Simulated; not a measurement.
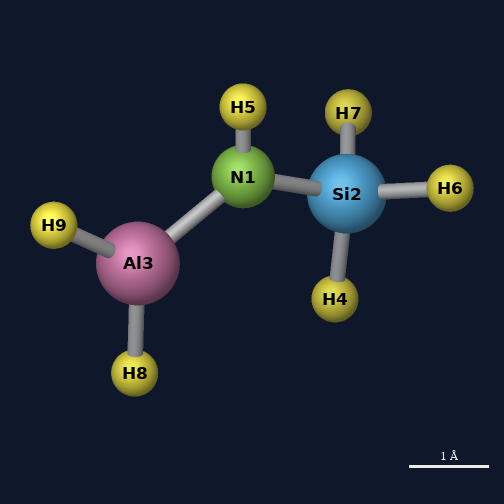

Orthographic view with a scale bar. The computed structure is the end point of a PBE0-D4/def2-TZVP optimisation. No frequency run is at hand to confirm it as a minimum.

Give an XYZ file in the frame of the picture: x to the right, y up, z towards the viewer, origin at the mean of the atomic positions.

```xyz
9
AlH6NSi
N   -0.15   0.50   0.38
Si   1.17   0.28  -0.71
Al  -1.49  -0.61   0.76
H    1.02  -1.06  -1.33
H   -0.15   1.38   0.87
H    2.49   0.35  -0.02
H    1.19   1.31  -1.79
H   -1.53  -2.01   0.02
H   -2.56  -0.13   1.82
```

Timing: the PBE0-D4/def2-TZVP run behind this (9 atoms in its input) took 25 s (wall time) on 2 threads of Arm Neoverse V1. The host was shared with other jobs. The program was a development build.
